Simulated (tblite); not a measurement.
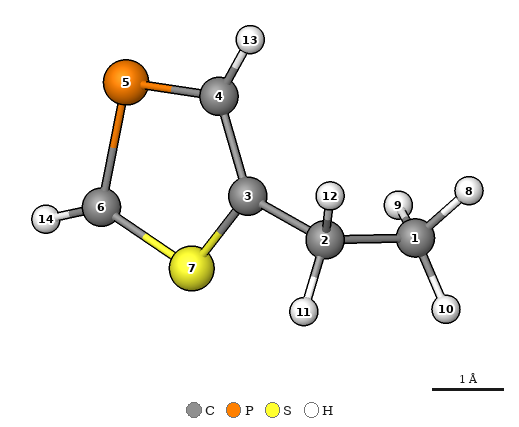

C5H7PS, before the relaxation. A ball-and-stick model, seen at a tilt.

Theory: GFN2-xTB geometry optimisation, gas phase (tblite 0.8.0).

```xyz
14

C    -1.9658   -0.5466    0.2851
C    -1.1432    0.2247   -0.7057
C     0.2943    0.2485   -0.2407
C     0.9365    1.2678    0.6103
P     2.6127    0.8357    0.8531
C     2.8703   -0.7939   -0.1553
S     1.1831   -0.9539   -0.7757
H    -2.7061    0.0998    0.8112
H    -1.2537   -0.8999    1.0862
H    -2.4829   -1.4200   -0.1692
H    -1.1890   -0.1958   -1.7264
H    -1.4665    1.2963   -0.7628
H     0.4728    2.1188    1.0565
H     3.8369   -1.2820   -0.1886
```

Predict the outcome.

H8 moves most after the best rigid fit: 1.00 Å. Largest moves by element: H 1.00 Å, C 0.22 Å, P 0.18 Å, S 0.17 Å. Some distances before and after: P5–C6 1.934 → 1.703 Å, C3–S7 1.588 → 1.731 Å, C3–C4 1.475 → 1.355 Å, C6–S7 1.805 → 1.714 Å. Bond angles that change, for instance: S7–C6–H14 141.6° → 116.4°, P5–C6–S7 97.4° → 118.5°, C3–S7–C6 109.9° → 95.1°. Among other motions, torsion angles change about C1–C2 by about 60°. The energy falls by 211.0 kJ/mol in 112 geometry steps.

Step by step:

```json
{"step": "0", "E − E(0), kJ/mol": "0.00"}
{"step": "1", "E − E(0), kJ/mol": "-112.17"}
{"step": "2", "E − E(0), kJ/mol": "-148.84"}
{"step": "3", "E − E(0), kJ/mol": "-169.81"}
{"step": "4", "E − E(0), kJ/mol": "-187.22"}
{"step": "5", "E − E(0), kJ/mol": "-194.68"}
{"step": "6", "E − E(0), kJ/mol": "-196.90"}
{"step": "7", "E − E(0), kJ/mol": "-197.54"}
{"step": "8", "E − E(0), kJ/mol": "-197.91"}
{"step": "9", "E − E(0), kJ/mol": "-198.22"}
{"step": "10", "E − E(0), kJ/mol": "-198.57"}
{"step": "15", "E − E(0), kJ/mol": "-199.38"}
{"step": "21", "E − E(0), kJ/mol": "-199.74"}
{"step": "26", "E − E(0), kJ/mol": "-199.80"}
{"step": "31", "E − E(0), kJ/mol": "-199.81"}
{"step": "37", "E − E(0), kJ/mol": "-199.83"}
{"step": "42", "E − E(0), kJ/mol": "-199.88"}
{"step": "48", "E − E(0), kJ/mol": "-200.36"}
{"step": "53", "E − E(0), kJ/mol": "-204.30"}
{"step": "58", "E − E(0), kJ/mol": "-207.76"}
{"step": "64", "E − E(0), kJ/mol": "-209.57"}
{"step": "69", "E − E(0), kJ/mol": "-209.83"}
{"step": "74", "E − E(0), kJ/mol": "-210.10"}
{"step": "80", "E − E(0), kJ/mol": "-210.38"}
{"step": "85", "E − E(0), kJ/mol": "-210.46"}
{"step": "91", "E − E(0), kJ/mol": "-210.48"}
{"step": "96", "E − E(0), kJ/mol": "-210.58"}
{"step": "101", "E − E(0), kJ/mol": "-210.82"}
{"step": "107", "E − E(0), kJ/mol": "-211.02"}
{"step": "112", "E − E(0), kJ/mol": "-211.05"}
```

The structure at the end:

```xyz
14

C    -1.9395   -0.5785    0.2992
C    -1.1175    0.3748   -0.5708
C     0.3386    0.2693   -0.2516
C     1.0622    1.1402    0.4927
P     2.7669    0.7828    0.7866
C     2.6974   -0.6657   -0.1054
S     1.2076   -1.1135   -0.8238
H    -2.9965   -0.4875    0.0621
H    -1.7977   -0.3471    1.3527
H    -1.6322   -1.6077    0.1273
H    -1.2785    0.1320   -1.6240
H    -1.4463    1.4024   -0.4023
H     0.6100    2.0330    0.8970
H     3.5248   -1.3351   -0.2618
```

After the run, drawn alike:

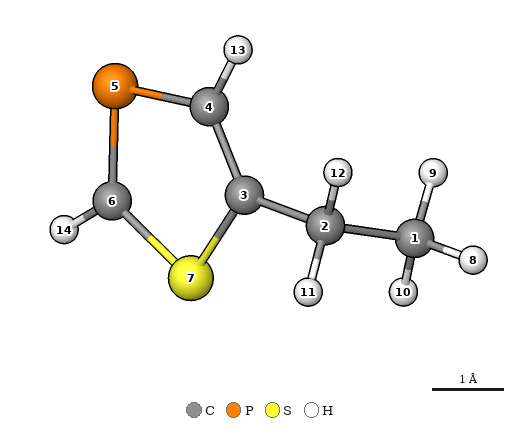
